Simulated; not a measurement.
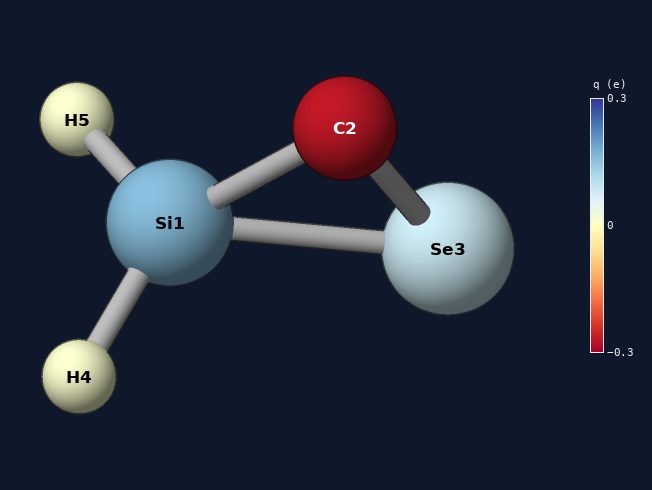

Atoms are coloured by their Mulliken charges. The computed structure is the end point of a PBE0-D4/def2-TZVP optimisation. No frequency run is at hand to confirm it as a minimum. Properties computed with RKS PBE0-D4/def2-TZVP.

List the Mulliken charges.

| atom | value (e) |
| --- | --- |
| Si1 | 0.16 |
| C2 | −0.27 |
| Se3 | 0.08 |
| H4 | 0.01 |
| H5 | 0.01 |

Mulliken values depend strongly on the basis set and can even reverse the polarity of a bond.

Time and hardware: the PBE0-D4/def2-TZVP run behind this (5 atoms in its input) needed 5 s of wall time on 2 threads of AMD EPYC 9R45. The host was shared, so the time is rough. The program was a development build.
